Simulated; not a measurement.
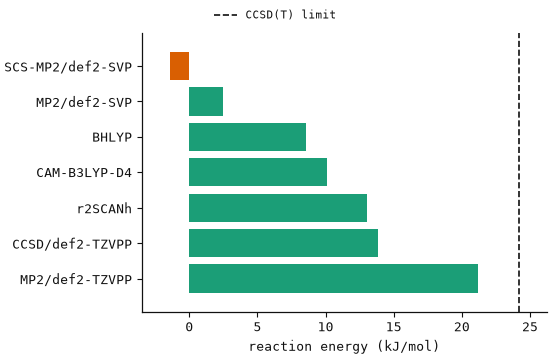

Electronic reaction energy of CH₅FSn (F[CH2][SnH3]) + BH₂OF (OBF) → CH₃BF₂O (FBOCF) + SnH₄ ([SnH4]) (SMILES in brackets) at several levels (functionals in def2-TZVPP unless a basis is named), isolated molecules at PBE0-D4 triple-zeta geometries, minima by their frequencies, no zero-point or thermal terms. The line is frozen-core CCSD(T) at the basis limit (MP2 extrapolated from triple and quadruple zeta, plus CCSD(T) less MP2 in a smaller set). No dispersion term is added to BHLYP and r2SCANh. The distance of SCS-MP2/def2-SVP, MP2/def2-SVP, CCSD/def2-TZVPP and MP2/def2-TZVPP to the limit includes basis error. Core potentials past Kr. The limit lies 9.0 kJ/mol from CCSD(T)/def2-TZVPP, so the line itself is uncertain by a part of that.

What range do the values span, the line included?

Answer. From −1.4 kJ/mol (SCS-MP2/def2-SVP) to 24.2 kJ/mol (CCSD(T) limit).

Give the values.

Answer.
| level | kJ/mol | less CCSD(T) limit |
| --- | --- | --- |
| SCS-MP2/def2-SVP | −1.4 | −25.6 |
| MP2/def2-SVP | 2.5 | −21.7 |
| BHLYP | 8.6 | −15.6 |
| CAM-B3LYP-D4 | 10.1 | −14.1 |
| r2SCANh | 13.0 | −11.2 |
| CCSD/def2-TZVPP | 13.8 | −10.3 |
| MP2/def2-TZVPP | 21.2 | −3.0 |
| CCSD(T) limit | 24.2 | 0.0 |

Known limits of this run: outer-core shells are correlated without core-valence functions, which makes the correlated values less sure; spin-orbit coupling is left out, and with Sn it can shift these values; one conformer of each flexible molecule.
